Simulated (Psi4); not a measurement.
# C2H4P+ (SMILES C1=C[PH2+]1): levels of theory compared

Wanted: a comparison of 4 runs (HF/3-21G, HF/def2-SVP, FT97/pcSseg-1) of C2H4P+. 

The calculation is run with Psi4 1.11.

2 further runs of the same task are left out: 2 set aside as unsound or not needed.

**1. The molecule**

The species is C2H4P+ (7 atoms), meant as a singlet with charge +1. As SMILES, `C1=C[PH2+]1`. The shape is that of a GFN2-xTB optimisation.

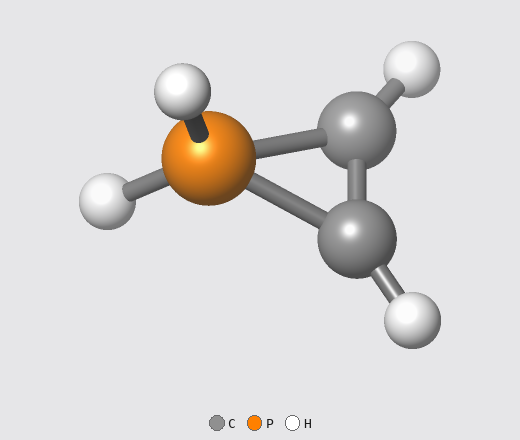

The structure, seen from a chosen angle (carbon grey, phosphorus orange, hydrogen white).

**2. Energy and gradient at HF/3-21G (run 1)**

File calc.in:

```
memory 1600 mb

molecule geom {
  1 1
  C     -0.778470    -0.566580    -0.234630
  C     -0.248980     0.502140    -0.818500
  P      0.641320     0.041450     0.655330
  H     -1.561160    -1.297370    -0.289630
  H     -0.328630     1.179530    -1.645860
  H      0.433780     0.766330     1.810910
  H      1.842140    -0.625510     0.522380
  symmetry c1
}

set basis 3-21G
set reference rhf
set puream true
set e_convergence 1e-09
set d_convergence 1e-08
set scf_type pk

result = gradient('hf')
```

Launch:

```bash
$ psi4 -i calc.in -o calc.out -n 1
```

calc.out:

```text
[...]
  Running in c1 symmetry.
[...]
  Nuclear repulsion =   99.413318340834124
[...]
  Multiplicity = 1
[...]
  Nalpha       = 15
  Nbeta        = 15
[...]
    Number of basis functions: 39
[...]
   @RHF iter   1:  -416.19766310278180    1.06162e-01   5.27129e-03 ADIIS/DIIS
[...]
   @RHF iter  11:  -416.23256422855098   -1.70530e-12   7.19168e-09 DIIS
[...]
    Orbital Energies [Eh]
    ---------------------
    Doubly Occupied:
       1A    -79.698900     2A    -11.473107     3A    -11.472423
       4A     -7.774330     5A     -5.662861     6A     -5.660120
       7A     -5.657581     8A     -1.406538     9A     -1.084406
      10A     -1.004586    11A     -0.923011    12A     -0.851069
      13A     -0.763851    14A     -0.677524    15A     -0.641996
[...]
  @RHF Final Energy:  -416.23256422855098
   => Energetics <=
    Nuclear Repulsion Energy =             99.4133183408341239
    One-Electron Energy =                -761.7871636367823385
    Two-Electron Energy =                 246.1412810673971876
    Total Energy =                       -416.2325642285509844
[...]
  -Total Gradient:
     Atom            X                  Y                   Z
    ------   -----------------  -----------------  -----------------
       1        0.008579939818    -0.022319373883     0.033325737146
       2        0.031558698917     0.024667450137     0.007893151496
       3       -0.024950611159    -0.001283018693    -0.025725786180
       4       -0.006008060837    -0.004356562197    -0.001406654738
       5       -0.001480201709     0.003969833967    -0.006257557351
       6       -0.003452444270    -0.000961173171    -0.004322059737
       7       -0.004247320758     0.000282843840    -0.003506830633
[...]
```

It took 2.5 s on 1 thread of Intel Xeon Platinum 8375C at 2.90GHz (Ice Lake), shared host; peak memory 0.18 GiB.

**3. Energy and gradient at HF/def2-SVP (run 2)**

File c2h4p.xyz:

```xyz
7
C2H4P
C     -0.778470    -0.566580    -0.234630
C     -0.248980     0.502140    -0.818500
P      0.641320     0.041450     0.655330
H     -1.561160    -1.297370    -0.289630
H     -0.328630     1.179530    -1.645860
H      0.433780     0.766330     1.810910
H      1.842140    -0.625510     0.522380
```

File c2h4p_ase.py:

```python
import numpy as np
from ase.calculators.psi4 import Psi4
from ase.io import read

mol = read('c2h4p.xyz')
calc = Psi4(atoms=mol, method='scf', basis='def2-SVP', memory='1600MB', num_threads=1, charge=1, multiplicity=1, label='c2h4p', reference='rhf')
calc.psi4.set_options({'puream': True, 'e_convergence': 1e-09, 'd_convergence': 1e-08, 'scf_type': 'pk'})
mol.calc = calc

forces = mol.get_forces()
print(f'energy: {mol.get_potential_energy():.6f} eV')
print('forces / eV A^-1')
print(np.round(forces, 5))
```

Launch:

```bash
$ python c2h4p_ase.py
```

c2h4p.dat:

```text
[...]
  Running in c1 symmetry.
[...]
  Nuclear repulsion =   99.413318340834124
[...]
  Multiplicity = 1
[...]
  Nalpha       = 15
  Nbeta        = 15
[...]
    Number of basis functions: 66
[...]
   @RHF iter   1:  -418.23545046288297    1.05033e-01   3.93587e-03 ADIIS/DIIS
[...]
   @RHF iter  11:  -418.29174800007360   -3.12639e-12   5.66527e-09 DIIS
[...]
    Orbital Energies [Eh]
    ---------------------
    Doubly Occupied:
       1A    -80.229073     2A    -11.515732     3A    -11.513942
       4A     -7.796112     5A     -5.697560     6A     -5.697005
       7A     -5.695841     8A     -1.371857     9A     -1.066972
      10A     -0.997368    11A     -0.916634    12A     -0.843342
      13A     -0.758010    14A     -0.668502    15A     -0.648160
[...]
  @RHF Final Energy:  -418.29174800007360
   => Energetics <=
    Nuclear Repulsion Energy =             99.4133183408341239
    One-Electron Energy =                -764.5779091736851569
    Two-Electron Energy =                 246.8728428327773941
    Total Energy =                       -418.2917480000735964
[...]
  -Total Gradient:
     Atom            X                  Y                   Z
    ------   -----------------  -----------------  -----------------
       1       -0.030438325457    -0.037207748163     0.006995662797
       2        0.005322668080     0.035423885387    -0.032530833660
       3        0.032625485449     0.002387018824     0.033193792857
       4        0.004733875851     0.005684729706    -0.000696019711
       5       -0.000426445244    -0.005344944464     0.005086893936
       6       -0.005908603583    -0.000691122155    -0.006071178927
       7       -0.005908655095    -0.000251819135    -0.005978317293
[...]
```

The script printed:

```text
energy: -11382.298226 eV
forces / eV A^-1
[[ 1.5652   1.9133  -0.35973]
 [-0.2737  -1.82157  1.6728 ]
 [-1.67767 -0.12275 -1.70689]
 [-0.24343 -0.29232  0.03579]
 [ 0.02193  0.27485 -0.26158]
 [ 0.30383  0.03554  0.31219]
 [ 0.30384  0.01295  0.30742]]
```

It took 3.6 s on 1 thread of Intel Xeon Platinum 8375C at 2.90GHz (Ice Lake), shared host; peak memory 0.23 GiB.

**4. The response to a field at FT97/pcSseg-1 (run 3)**

c2h4p.xyz is that of step 3.

File calc.py:

```python
import psi4

psi4.set_memory('1600 MB')
psi4.set_num_threads(1)
psi4.core.set_output_file('psi4.out', False)

with open('c2h4p.xyz') as f:
    atoms = ''.join(f.readlines()[2:])
geom = psi4.geometry('1 1\n' + atoms + '')

psi4.set_options(dict(basis='pcSseg-1', reference='rks', scf_type='pk'))

e, wfn = psi4.properties('FT97', properties=['dipole_polarizabilities'], molecule=geom, return_wfn=True)
print(f'FT97 energy: {e:.10f} Eh')
```

Launch:

```bash
$ python calc.py
```

psi4.out:

```text
[...]
  Running in c1 symmetry.
[...]
  Nuclear repulsion =   99.413318340834124
[...]
  Multiplicity = 1
[...]
  Nalpha       = 15
  Nbeta        = 15
[...]
    Number of basis functions: 78
[...]
   @RKS iter   1:  -419.25732637763485    3.98774e-01   9.18622e-03 ADIIS/DIIS
[...]
   @RKS iter   9:  -419.51837215608765   -9.07257e-08   3.76216e-07 DIIS
[...]
  @RKS Final Energy:  -419.51837215608765
   => Energetics <=
    Nuclear Repulsion Energy =             99.4133183408341239
    One-Electron Energy =                -765.4576100735308728
    Two-Electron Energy =                 281.7416484903132528
    DFT Exchange-Correlation Energy =     -35.2157289137041900
    Empirical Dispersion Energy =           0.0000000000000000
    VV10 Nonlocal Energy =                  0.0000000000000000
    Total Energy =                       -419.5183721560876506
[...]
 Multipole Moments:
 ------------------------------------------------------------------------------------
     Multipole            Electronic (a.u.)      Nuclear  (a.u.)        Total (a.u.)
 ------------------------------------------------------------------------------------
 L = 1.  Multiply by 2.5417464519 to convert [e a0] to [Debye]
 Dipole X            :          0.8214149           -0.6080926            0.2133222
 Dipole Y            :          0.0556195           -0.0421915            0.0134280
 Dipole Z            :          0.8356776           -0.6166390            0.2190386
 Magnitude           :                                                    0.3060467
[...]
```

Standard output:

```text
FT97 energy: -419.5183721561 Eh
```

Wall time 27 s (1 thread of Intel Xeon Platinum 8375C at 2.90GHz (Ice Lake), shared host); peak memory 0.56 GiB.

**5. The polarisability at FT97/pcSseg-1 (DKH2) (run 4)**

File c2h4p.py:

```python
import psi4

psi4.set_memory(1600000000)
psi4.set_num_threads(1)
psi4.set_output_file('output.dat', False)

molecule = psi4.geometry("""
1 1
C     -0.778470    -0.566580    -0.234630
C     -0.248980     0.502140    -0.818500
P      0.641320     0.041450     0.655330
H     -1.561160    -1.297370    -0.289630
H     -0.328630     1.179530    -1.645860
H      0.433780     0.766330     1.810910
H      1.842140    -0.625510     0.522380
""")

options = {'basis': 'pcSseg-1', 'reference': 'rks', 'scf_type': 'pk', 'relativistic': 'dkh', 'dkh_order': 2}
psi4.set_options(options)

result = psi4.properties('FT97', properties=['dipole_polarizabilities'])
print(f'total energy {result:.8f} hartree = {result * 27.211386:.5f} eV')
for k, v in sorted(psi4.core.scalar_variables().items()):
    print(f'{k:45s} {v:18.10f}')
```

Launch:

```bash
$ python c2h4p.py
```

output.dat:

```text
[...]
  Running in c1 symmetry.
[...]
  Nuclear repulsion =   99.413318340834124
[...]
  Multiplicity = 1
[...]
  Nalpha       = 15
  Nbeta        = 15
[...]
    Number of basis functions: 78
[...]
   @RKS iter   1:  -420.00444479971685    3.90546e-01   9.31066e-03 DIIS/ADIIS
[...]
   @RKS iter   9:  -420.26593968919184   -9.89547e-08   3.77874e-07 DIIS
[...]
  @RKS Final Energy:  -420.26593968919184
   => Energetics <=
    Nuclear Repulsion Energy =             99.4133183408341239
    One-Electron Energy =                -766.3970961388509977
    Two-Electron Energy =                 281.9569377634434204
    DFT Exchange-Correlation Energy =     -35.2390996546184425
    Empirical Dispersion Energy =           0.0000000000000000
    VV10 Nonlocal Energy =                  0.0000000000000000
    Total Energy =                       -420.2659396891918391
[...]
 Multipole Moments:
 ------------------------------------------------------------------------------------
     Multipole            Electronic (a.u.)      Nuclear  (a.u.)        Total (a.u.)
 ------------------------------------------------------------------------------------
 L = 1.  Multiply by 2.5417464519 to convert [e a0] to [Debye]
 Dipole X            :          0.8217332           -0.6080926            0.2136405
 Dipole Y            :          0.0556406           -0.0421915            0.0134491
 Dipole Z            :          0.8360042           -0.6166390            0.2193652
 Magnitude           :                                                    0.3065033
[...]
```

On the terminal:

```text
total energy -420.26593969 hartree = -11436.01871 eV
CURRENT ENERGY                                   -420.2659396892
CURRENT REFERENCE ENERGY                         -420.2659396892
DD SOLVATION ENERGY                                 0.0000000000
DFT FUNCTIONAL TOTAL ENERGY                      -420.2659396892
DFT TOTAL ENERGY                                 -420.2659396892
DFT VV10 ENERGY                                     0.0000000000
DFT XC ENERGY                                     -35.2390996546
DIPOLE POLARIZABILITY XX                           36.5206869855
DIPOLE POLARIZABILITY XY                            3.0584351145
DIPOLE POLARIZABILITY XZ                            8.6366887732
DIPOLE POLARIZABILITY YX                            3.0584390043
DIPOLE POLARIZABILITY YY                           30.4795392430
DIPOLE POLARIZABILITY YZ                           -2.0599953728
DIPOLE POLARIZABILITY ZX                            8.6366886637
DIPOLE POLARIZABILITY ZY                           -2.0599951693
DIPOLE POLARIZABILITY ZZ                           37.2407393670
GRID ELECTRONS ALPHA                               15.0000059496
GRID ELECTRONS BETA                                15.0000059496
GRID ELECTRONS TOTAL                               30.0000118993
NUCLEAR REPULSION ENERGY                           99.4133183408
ONE-ELECTRON ENERGY                              -766.3970961389
PCM POLARIZATION ENERGY                             0.0000000000
PE ENERGY                                           0.0000000000
SCF ITERATION ENERGY                             -420.2659396892
SCF ITERATIONS                                      9.0000000000
SCF TOTAL ENERGY                                 -420.2659396892
TWO-ELECTRON ENERGY                               281.9569377634
XC GRID RADIAL POINTS                              75.0000000000
XC GRID SPHERICAL POINTS                          302.0000000000
XC GRID TOTAL POINTS                           151170.0000000000
```

Run time: 28 s. Hardware: 1 thread of Intel Xeon Platinum 8375C at 2.90GHz (Ice Lake), shared host; peak memory 0.56 GiB.

**6. All runs side by side**

| run | level | task | symmetry | energy (Eh) | HOMO energy (eV) | LUMO energy (eV) | HOMO–LUMO gap (eV) | wall time |
| --- | --- | --- | --- | --- | --- | --- | --- | --- |
| 1 | HF/3-21G | gradient | c1 | -416.232564 | -17.47 | -2.48 | 14.99 | 2.5 s |
| 2 | HF/def2-SVP | gradient | c1 | -418.291748 | -17.64 | -2.45 | 15.19 | 3.6 s |
| 3 | FT97/pcSseg-1 | polarizability | auto | -419.518372 | -13.90 | -7.61 | 6.29 | 27 s |
| 4 | FT97/pcSseg-1 (DKH2) | polarizability | auto | -420.265940 | -13.89 | -7.61 | 6.28 | 28 s |

**7. Outcome**

| quantity | value |
| --- | --- |
| run 4: total energy | -420.26594 Eh |
| run 4: HOMO energy | -13.89 eV |
| run 4: LUMO energy | -7.61 eV |
| run 4: HOMO–LUMO gap | 6.28 eV |
| run 4: mean static polarisability | 34.7 bohr³ |

The HOMO–LUMO gap runs from 6.28 eV (FT97/pcSseg-1) to 15.19 eV (HF/def2-SVP). The two ends differ in method and basis and Hamiltonian. Some runs of one species differ in core potentials or relativity; totals across that change don't compare. All runs together took 61 s, the longest 28 s.
